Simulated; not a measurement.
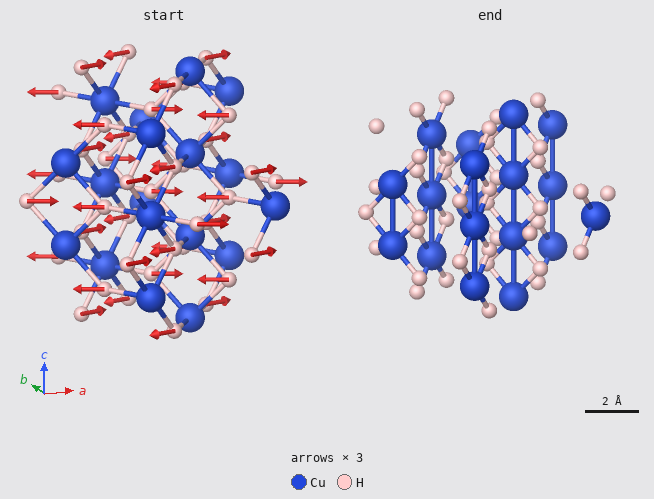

The structure of solid CuH₂ (a generated structure, set up in Pnnm) (coarse preliminary run) before (left) and after (right) a relaxation, at one scale. The red arrows give the displacements (the part carried along by the change of the cell is left out), magnified 3 times.

A ball-and-stick model of the atoms within 5.8 Å of the atom that moves most (axes of the cell of the calculation), seen slightly off an axis.

All numbers below come from DFT PBE, scalar-relativistic, plane waves, PAW. (plane-wave cutoff 420 eV; k-point mesh 4 × 4 × 6; occupations gaussian; smearing width 0.1 eV; no spin polarisation; cell and atoms relaxed; force threshold 0.04 eV/Å; at most 70 steps)

Describe what moved and what it gained.

After 11 accepted moves (12 points after the start) the energy has fallen by 845 meV per atom. Largest force component: 0.58 eV/Å at the start, 0.0047 eV/Å at the end. The pressure goes from −16.42 to −0.19 GPa. At 1 point the geometry stayed and the basis and grid were re-selected for the new cell (energy shift of 1.8 meV per atom at most each time). The largest moves relative to the cell, 0.41 Å, are those of H atoms. Cu stays in place. The volume changes by −32.9 %, with a 5.005 → 4.863 Å (−2.8 %), b 5.592 → 5.228 Å (−6.5 %), c 3.229 → 2.385 Å (−26.1 %). Among the contacts that change: Cu–Cu 3.229 → 2.385 Å, Cu–H 2.245 → 1.628 Å, Cu–H 2.245 → 2.471 Å. The space group stays Pnnm (No. 58).

Limits of the set-up: without a dispersion correction the spacing of layers or molecules that only dispersion holds together is unreliable.

The PBE cell relaxation behind this (6 atoms in its input) took 64 s (wall time) on one thread of Intel Xeon at 2.7 GHz, with a peak memory of 0.42 GiB. Command: `dft run input.yaml --threads 1 --pin off --max-ram 2560MiB --backend cpu --events-out ev --progress --plain --runs-dir out`. The host was shared, and the program was a development build.
